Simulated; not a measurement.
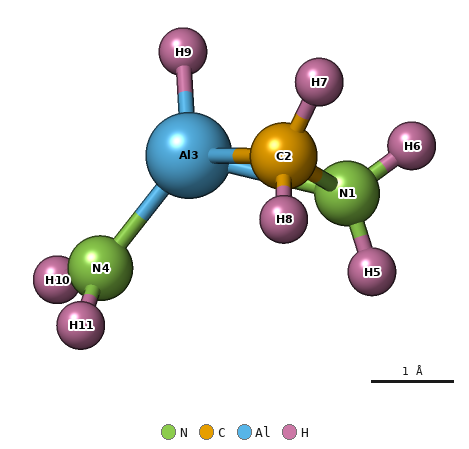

Figure 1. The input geometry of run 1 (ball-and-stick view, seen at a tilt; atoms are numbered from 1 in the order of the input). Sticks mark near contacts.

# What a change does: single-point calculation on CH$_{7}$AlN$_{2}$

System: CH$_{7}$AlN$_{2}$.
Method of run 1: RKS PBE0-D4/def2-TZVPP.

The geometry comes from this level: PBE0-D4/def2-TZVP. Text and figures count atoms from 1; the logs count them from 0 in places.

Input file, run 1:
```yaml
crystal:
  periodic: [false, false, false]
  atoms:
    - {symbol: N, position_ang: [-1.198154, 0.512087, 0.240878]}
    - {symbol: C, position_ang: [-0.064482, 1.259123, -0.460950]}
    - {symbol: Al, position_ang: [0.656947, -0.222043, 0.573955]}
    - {symbol: N, position_ang: [1.037709, -1.756835, -0.249920]}
    - {symbol: H, position_ang: [-1.833085, 0.058749, -0.401571]}
    - {symbol: H, position_ang: [-1.730693, 1.082095, 0.883265]}
    - {symbol: H, position_ang: [-0.019728, 2.288394, -0.112417]}
    - {symbol: H, position_ang: [-0.207053, 1.246290, -1.539554]}
    - {symbol: H, position_ang: [1.020030, -0.034565, 2.106661]}
    - {symbol: H, position_ang: [1.280827, -2.610188, 0.224912]}
    - {symbol: H, position_ang: [1.122984, -1.880006, -1.244759]}
basis:
  gaussian: {orbitals: def2-TZVPP}
hamiltonian: {xc: pbe0, dispersion: d4}
output: {orbitals: {seedname: orbitals}}
```

Launched with:
```bash
dft run in.yaml --threads 2 --pin off --events-out ev --progress --plain --max-ram 4352MiB
```

Hardware: 2 threads of Arm Neoverse V1, 23 GiB of memory available, shared host.

Output (run 1):
```
Functional definition: PBE0
  parameter a = 0.25
  parameter kappa = 0.804
  parameter beta = 0.06672455060314922
  exchange = (1 - a)*pbe_x(kappa = kappa, mu = beta*pi^2/3) + a*exact_x
  correlation = pbe_c(beta = beta)
1203 factors; their error is unknown
mean field evaluation 1: about -10709.4664 eV, gradient 8.2e1 eV
mean field evaluation 2: about -10692.9719 eV, gradient 1.1e2 eV
mean field evaluation 4: about -10722.7732 eV, gradient 6.7e0 eV
mean field evaluation 8: about -10722.8710 eV, gradient 1.3e-1 eV
mean field evaluation 16: about -10722.8820 eV, gradient 1.9e-5 eV
mean field -10722.88196573 eV, -394.0586440102 hartree, gradient 1.9e-5 eV, S^2 0.000000; 0 other end points of the search recorded, 0 dependent functions left out
reference -10722.88199953 eV, -394.0586452521 hartree; 20, 20 occupied and 213, 213 virtual orbitals, 1203 factors
Total energy: -10723.03876883 eV, -394.0644064177 hartree
```

For run 2 the input was changed thus:
```diff
-  gaussian: {orbitals: def2-TZVPP}
+  gaussian: {orbitals: def2-SVP}
```

How does run 2 compare with run 1?

The total energy of run 2 is 166.9 kcal/mol higher, which measures the change of settings and not a stability. The HOMO goes from −6.37 to −6.16 eV. The LUMO goes from 0.57 to 1.18 eV. The basis functions go from 233 to 95.

Output (run 2):
```
Functional definition: PBE0
  parameter a = 0.25
  parameter kappa = 0.804
  parameter beta = 0.06672455060314922
  exchange = (1 - a)*pbe_x(kappa = kappa, mu = beta*pi^2/3) + a*exact_x
  correlation = pbe_c(beta = beta)
1134 factors; their error is unknown
mean field evaluation 1: about -10705.2266 eV, gradient 7.0e1 eV
mean field evaluation 2: about -10694.9733 eV, gradient 9.3e1 eV
mean field evaluation 4: about -10715.5012 eV, gradient 5.0e0 eV
mean field evaluation 8: about -10715.5601 eV, gradient 6.8e-2 eV
mean field evaluation 16: about -10715.6460 eV, gradient 4.4e-5 eV
mean field -10715.64602638 eV, -393.7927281438 hartree, gradient 4.4e-5 eV, S^2 0.000000; 0 other end points of the search recorded, 0 dependent functions left out
reference -10715.64605682 eV, -393.7927292622 hartree; 20, 20 occupied and 75, 75 virtual orbitals, 1134 factors
Total energy: -10715.80282612 eV, -393.7984904278 hartree
```

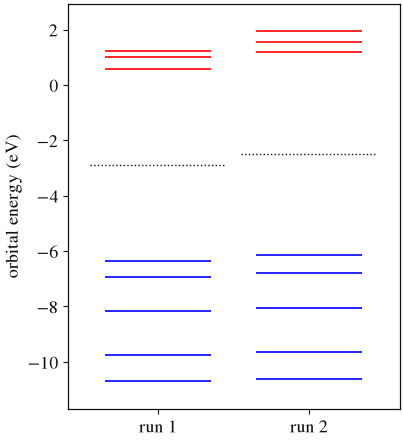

Figure 2. The five highest filled and three lowest empty orbital energies of the two runs; the dotted lines part filled from empty levels. The HOMO–LUMO gap is 6.94 eV in run 1 and 7.34 eV in run 2.

The two runs side by side:

```csv
quantity,run 1,run 2
outcome,converged,converged
total energy (hartree),−394.064406,−393.798490
HOMO (eV),−6.37,−6.16
LUMO (eV),0.57,1.18
basis functions,233,95
wall time (shared host),3.9 s,1.4 s
```
